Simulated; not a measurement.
# BrGaH5NO: the cost of one run

Program: an electronic-structure code. Level of theory: RKS B3LYP-D4/def2-SVP. These are calculated values, not measurements.

1 further run of the same task is left out (it didn't finish).

## Step 1: The starting structure

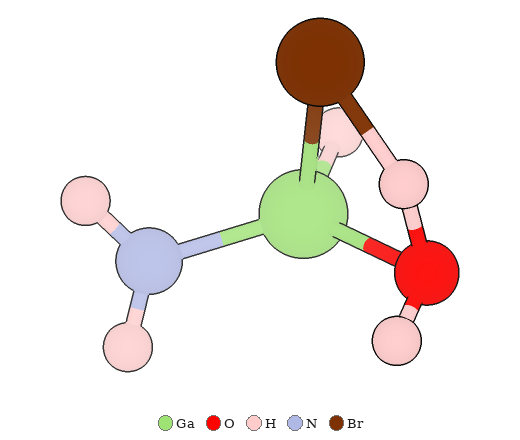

Start, viewed from a chosen angle; gallium green, oxygen red, hydrogen pink, nitrogen light blue, bromine brown.

Coordinates:

```xyz
9

Ga    0.0000    0.0000    0.0000
O     0.0000    0.0000    2.1400
H    -0.9095   -0.2814    2.4771
H     1.3596    0.0000   -0.7850
N    -1.6714    0.0000   -0.9650
H    -2.3403   -0.8164   -0.8664
H    -1.9204    0.8164   -1.5936
Br    0.1219    2.5784    0.8577
H     0.0593    1.2550    2.0160
```

## Step 2: Pulling towards end A

Springs on the bonds that form and break draw the guess towards this end; the thresholds are loose.

Contents of input.yaml:

```yaml
crystal:
  periodic: [false, false, false]
  atoms:
    - { symbol: Ga, position_ang: [0.0, 0.0, 0.0] }
    - { symbol: O, position_ang: [0.0, 0.0, 2.14] }
    - { symbol: H, position_ang: [-0.9095, -0.2814, 2.4771] }
    - { symbol: H, position_ang: [1.3596, 0.0, -0.785] }
    - { symbol: "N", position_ang: [-1.6714, 0.0, -0.965] }
    - { symbol: H, position_ang: [-2.3403, -0.8164, -0.8664] }
    - { symbol: H, position_ang: [-1.9204, 0.8164, -1.5936] }
    - { symbol: Br, position_ang: [0.1219, 2.5784, 0.8577] }
    - { symbol: H, position_ang: [0.0593, 1.255, 2.016] }
basis:
  gaussian: { orbitals: def2-SVP }
hamiltonian:
  xc: b3lyp
  dispersion: d4
relax:
  f_tol: 0.15
  max_steps: 25
  restrain:
    - { distance: [0, 7], at: 3.62, k: 30.0 }
    - { distance: [8, 1], at: 2.21, k: 30.0 }
    - { distance: [0, 1], at: 1.79, k: 30.0 }
    - { distance: [8, 7], at: 1.55, k: 30.0 }
```

On the command line:

```
dft run input.yaml --threads 4 --pin off --max-ram 5120MiB --backend cpu --events-out ev --progress --plain --runs-dir out
```

Q: Estimate wall time and peak memory on 4 threads of Arm Neoverse V2, shared host.

About 27 s, with a peak of 0.32 GiB.
